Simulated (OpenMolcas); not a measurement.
**Excited-state calculation, with input and output: AlNH3 (part 1 of 2)**

System: AlNH3, multiplicity 2.
Method: CASSCF/ANO-RCC-VDZP, DKH2 (OpenMolcas 26.06).

The geometry comes from this level: PBE0-D4/def2-TZVP.

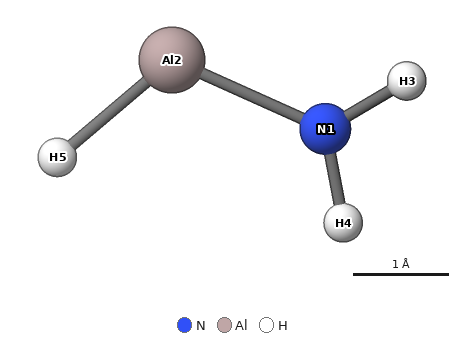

*The structure as given in the input (ball-and-stick view, seen at a tilt; atoms are numbered from 1 in the order of the input). Sticks mark near contacts.*

Bond lengths as drawn: Al–H 1.60 Å, Al–N 1.77 Å and H–N 1.01 Å.

Input file
```
&GATEWAY
Coord
5
angstrom
N       -0.116600      -0.660800       0.175100
Al       0.836600       0.833900       0.120800
H        0.148500      -1.505300       0.655500
H       -1.010300      -0.782800      -0.277400
H        0.191800       2.041400      -0.715400
Basis=ANO-RCC-VDZP
Group=NoSym
RICD
&SEWARD
&RASSCF
FileOrb=$CurrDir/step2.RasOrb
Spin=2
Nactel=3 0 0
Inactive=10
Ras2=3
CIRoot=2 2 1
OrbListing=Nothing
OrbAppear=Compact
&RASSI
NrOfJobIphs=1 all
```

Hardware: 1 thread of Intel Xeon @ 2.50GHz (Skylake/Cascade Lake), 96 GiB of memory available, shared host.

Run as:
```bash
export MOLCAS_MEM=1860
pymolcas step8.inp > step8.log
```

The program's output
```
--- Start Module: gateway ---

                                              &GATEWAY

                       available to each process: 1.9 GB of memory, 1 thread

++    Symmetry information:
      ---------------------

                    Character Table for C1

                             E
                    a        1  x, y, xy, Rz, z, xz, Ry, yz, Rx, I
--

++    Basis set information:
      ----------------------

      Basis set label: N.ANO-RCC...3S2P1D.

      Electronic valence basis set:
      ------------------
      Associated Effective Charge   7.000000 au
      Associated Actual Charge      7.000000 au
      Nuclear Model: Point charge

      Shell  nPrim  nBasis  Cartesian Spherical Contaminant
         s      14       3        X
         p       9       2        X
         d       4       1                 X

      Basis set label: AL.ANO-RCC...4S3P1D.

      Electronic valence basis set:
      ------------------
      Associated Effective Charge  13.000000 au
      Associated Actual Charge     13.000000 au
      Nuclear Model: Point charge

      Shell  nPrim  nBasis  Cartesian Spherical Contaminant
         s      17       4        X
         p      12       3        X
         d       5       1                 X

      Basis set label: H.ANO-RCC...2S1P.

      Electronic valence basis set:
      ------------------
      Associated Effective Charge   1.000000 au
      Associated Actual Charge      1.000000 au
      Nuclear Model: Point charge

      Shell  nPrim  nBasis  Cartesian Spherical Contaminant
         s       8       2        X
         p       4       1        X
--

++    Molecular structure info:
      -------------------------

                    ************************************************
                    **** Cartesian Coordinates / bohr, angstrom ****
                    ************************************************

     Center  Label                x              y              z                     x              y              z
        1      N1              -0.220342      -1.248731       0.330891             -0.116600      -0.660800       0.175100
        2      AL2              1.580945       1.575843       0.228279              0.836600       0.833900       0.120800
        3      H3               0.280624      -2.844605       1.238715              0.148500      -1.505300       0.655500
        4      H4              -1.909190      -1.479278      -0.524210             -1.010300      -0.782800      -0.277400
        5      H5               0.362449       3.857687      -1.351910              0.191800       2.041400      -0.715400

                    ***************************************
                    *    InterNuclear Distances / bohr    *
                    ***************************************

               1 N1            2 AL2           3 H3            4 H4            5 H5
    1 N1       0.000000
    2 AL2      3.351624        0.000000
    3 H3       1.903136        4.717221        0.000000
    4 H4       1.906976        4.699047        3.125270        0.000000
    5 H5       5.408047        3.031261        7.186011        5.859063        0.000000

                    *******************************************
                    *    InterNuclear Distances / angstrom    *
                    *******************************************

               1 N1            2 AL2           3 H3            4 H4            5 H5
    1 N1       0.000000
    2 AL2      1.773603        0.000000
    3 H3       1.007096        2.496246        0.000000
    4 H4       1.009128        2.486629        1.653822        0.000000
    5 H5       2.861815        1.604074        3.802673        3.100483        0.000000

                    **************************************
                    *    Valence Bond Angles / degree    *
                    **************************************
                          Atom centers                 Phi
                      3 H3       1 N1       4 H4       110.22
--

            Nuclear Potential Energy             46.23509202 au

--- Stop Module: gateway /rc=_RC_ALL_IS_WELL_ ---
--- Module gateway spent 2 seconds ---

--- Start Module: seward ---

                                              &SEWARD

                       available to each process: 1.9 GB of memory, 1 thread

               SEWARD will generate:
                  Multipole Moment integrals up to order  2
                  Kinetic Energy integrals
                  Nuclear Attraction integrals (point charge)
                  One-Electron Hamiltonian integrals
                  Velocity integrals
                  Relativistic Douglas-Kroll-Hess integrals:
                    - Parametrization         : EXP
                    - DKH order of Hamiltonian: 2
                    - DKH order of Properties : 0
                         - multipole moment operators
                         - electric potential operators
                         - contact operators
                  Orbital angular momentum around (  0.8702   0.5581   0.2306 )
                  Velocity quadrupole around (  0.8702   0.5581   0.2306 )
                  Atomic mean-field integrals
                  RI decomposed two-electron repulsion integrals stored Cholesky style
                   - acCD auxiliary basis
                   - CD Threshold:   1.00E-04

                   Integrals are discarded if absolute value <: 1.00E-14
                   Integral cutoff threshold is set to       <: 1.00E-16

            Nuclear Potential Energy             46.23509202 au

      Basis set specifications :
      Symmetry species         a
      Basis functions           47

--- Stop Module: seward /rc=_RC_ALL_IS_WELL_ ---
--- Module seward spent 1 second ---

--- Start Module: rasscf ---

                                              &RASSCF

                       available to each process: 1.9 GB of memory, 1 thread

      Header of the ONEINT file:
      --------------------------

      OrdInt status: non-squared

      Cartesian coordinates in angstrom:
      -----------------------------------------------------
      No.  Label        X            Y            Z
      -----------------------------------------------------
       1   N1        -0.11660000  -0.66080000   0.17510000
       2   AL2        0.83660000   0.83390000   0.12080000
       3   H3         0.14850000  -1.50530000   0.65550000
       4   H4        -1.01030000  -0.78280000  -0.27740000
       5   H5         0.19180000   2.04140000  -0.71540000
      -----------------------------------------------------
      Nuclear repulsion energy =   46.23509202

++    Wave function specifications:
      -----------------------------

      Number of closed shell electrons          20
      Number of electrons in active shells       3
      Max number of holes in RAS1 space          0
      Max nr of electrons in RAS3 space          0
      Number of inactive orbitals               10
      Number of active orbitals                  3
      Number of secondary orbitals              34
      Spin quantum number                      0.5
      State symmetry                             1
--

++    Orbital specifications:
      -----------------------

      Symmetry species                           1
                                                 a
      Frozen orbitals                            0
      Inactive orbitals                         10
      Active orbitals                            3
      RAS1 orbitals                              0
      RAS2 orbitals                              3
      RAS3 orbitals                              0
      Secondary orbitals                        34
      Deleted orbitals                           0
      Number of basis functions                 47
--

++    CI expansion specifications:
      ----------------------------

      Number of CSFs                             8
      Number of determinants                     9
      Number of root(s) required                 2
      Root chosen for geometry opt.              2
      CI roots used                              1     2
      weights                                0.500 0.500
      highest root included in the CI            2
      max. size of the explicit Hamiltonian      8
--

++    Optimization specifications:
      ----------------------------

      RASSCF algorithm: LK RI/DF
      Maximum number of macro iterations       200
      Maximum number of SX iterations          100
      Threshold for RASSCF energy            1.000E-08
      Threshold for max MO rotation          1.000E-01
      Threshold for max BLB element          1.000E-04
      Level shift parameter                  5.000E-01
      Make Quasi-Newton update
--

      The MO-coefficients are taken from the file:
      step2.RasOrb
      Title: RASSCF average (pseudo-natural) orbitals

      Total molecular charge    0.00

      ************************************************************************************************************************
      *                                            Wave function control section                                             *
      ************************************************************************************************************************

                                         RASSCF iterations: Energy and convergence statistics
                                         ----------------------------------------------------

          iter iter root      energy       change     param      element    value   shift minimum  type update hh:mm:ss
 Nr of preliminary CI iterations:   1
        1   1    3    0  -298.49995384    0.00E+00  -1.05E-05    7  23 1 -5.05E-06   0.38   0.00    SX    NO    0:00:00
        2   1    3    0  -298.49995384   -2.57E-10  -8.87E-06   10  15 1 -2.71E-06   0.38   0.00    SX    NO    0:00:00
        3   1    3    0  -298.49995384   -1.00E-10  -7.41E-06   10  15 1 -1.98E-06   0.38   0.00    SX    NO    0:00:00
        4   1    3    0  -298.49995384   -4.58E-11  -6.06E-06   10  15 1 -1.51E-06   0.38   0.00    SX    NO    0:00:00
      Convergence after  4 iterations
        5   1    3    0  -298.49995384   -2.43E-11  -6.06E-06   10  15 1 -1.11E-06   0.38   0.00    SX    NO    0:00:00

      ************************************************************************************************************************
                                                      Wave function printout:
                       occupation of active orbitals, and spin coupling of open shells (u,d: Spin up or down)
      ************************************************************************************************************************

      Note: transformation to natural orbitals
      has been made, which may change the order of the CSFs.

      printout of CI-coefficients larger than  0.05 for root  1
      energy=    -298.606833
      conf/sym  111     Coeff  Weight
             1  2u0   0.89476 0.80059
             2  u20  -0.39921 0.15937
             3  20u  -0.11297 0.01276
             4  udu   0.12949 0.01677
             6  uud   0.06701 0.00449
             8  0u2   0.06294 0.00396

      printout of CI-coefficients larger than  0.05 for root  2
      energy=    -298.393075
      conf/sym  111     Coeff  Weight
             1  2u0   0.41090 0.16884
             2  u20   0.85594 0.73263
             3  20u   0.28361 0.08043
             4  udu   0.07006 0.00491
             5  02u  -0.05599 0.00313
             7  u02  -0.09731 0.00947

      Natural orbitals and occupation numbers for root  1
      sym 1:   1.977734   1.001969   0.020297

      Natural orbitals and occupation numbers for root  2
      sym 1:   1.029727   1.879682   0.090592

      ************************************************************************************************************************
      *                                                    Final results                                                     *
      ************************************************************************************************************************

++    Final optimization conditions:
      ------------------------------
```

Time and hardware: the OpenMolcas run behind this (5 atoms in its input) needed 6 s of wall time on one thread of Intel Xeon Platinum 8259CL (Skylake/Cascade Lake). The machine was shared with other jobs.
